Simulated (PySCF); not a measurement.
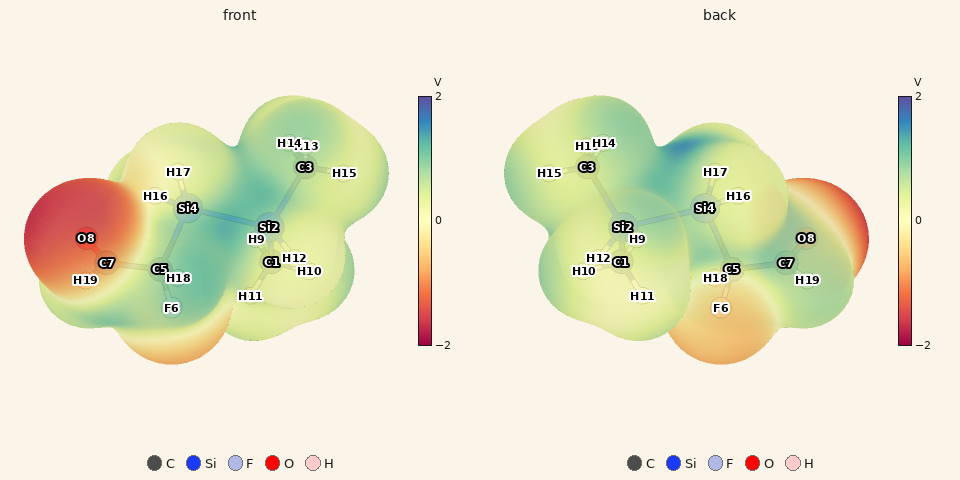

*C₄H₁₁FOSi₂ (SMILES C[SiH](C)[SiH2][C@H](F)C=O). The electrostatic potential painted on the density surface at 0.002 e/bohr³, seen from the front and from behind; the colour scale runs from red (negative) to blue (positive).*

Geometry: GFN2-xTB.

Computed with PySCF 2.14.0, PBE0/pcSseg-1, SCF density, gas phase, non-relativistic.

```yaml
atoms:
  - { symbol: C, position_ang: [-1.7411, -1.6320, 0.0213] }
  - { symbol: Si, position_ang: [-1.1812, 0.0034, -0.7797] }
  - { symbol: C, position_ang: [-2.5360, 1.3176, -0.5336] }
  - { symbol: Si, position_ang: [0.7777, 0.7766, 0.2236] }
  - { symbol: C, position_ang: [2.2195, -0.2724, -0.5786] }
  - { symbol: F, position_ang: [1.8526, -1.6075, -0.5363] }
  - { symbol: C, position_ang: [3.4362, -0.0292, 0.2059] }
  - { symbol: O, position_ang: [4.0968, 0.9769, 0.1563] }
  - { symbol: H, position_ang: [-1.9463, -1.5039, 1.0812] }
  - { symbol: H, position_ang: [-2.6455, -2.0168, -0.4423] }
  - { symbol: H, position_ang: [-0.9731, -2.3939, -0.0743] }
  - { symbol: H, position_ang: [-1.0245, -0.2233, -2.2320] }
  - { symbol: H, position_ang: [-2.2625, 2.2619, -0.9940] }
  - { symbol: H, position_ang: [-2.7149, 1.5088, 0.5207] }
  - { symbol: H, position_ang: [-3.4783, 1.0028, -0.9714] }
  - { symbol: H, position_ang: [0.8984, 0.5244, 1.6676] }
  - { symbol: H, position_ang: [1.2073, 2.1607, 0.0105] }
  - { symbol: H, position_ang: [2.3398, -0.0031, -1.6289] }
  - { symbol: H, position_ang: [3.6652, -0.8418, 0.9220] }
```

> Describe the electrostatic potential map.

The most negative region (about −1.6 V) lies over O8, the most positive (about +1.4 V) over Si4. O8 is a likely acceptor of a hydrogen bond.

The PBE0/pcSseg-1 NMR shielding run behind this (19 atoms in its input) took 87 s (wall time) on one thread of Arm Neoverse N1, with a peak memory of 0.92 GiB. The host was shared with other jobs.
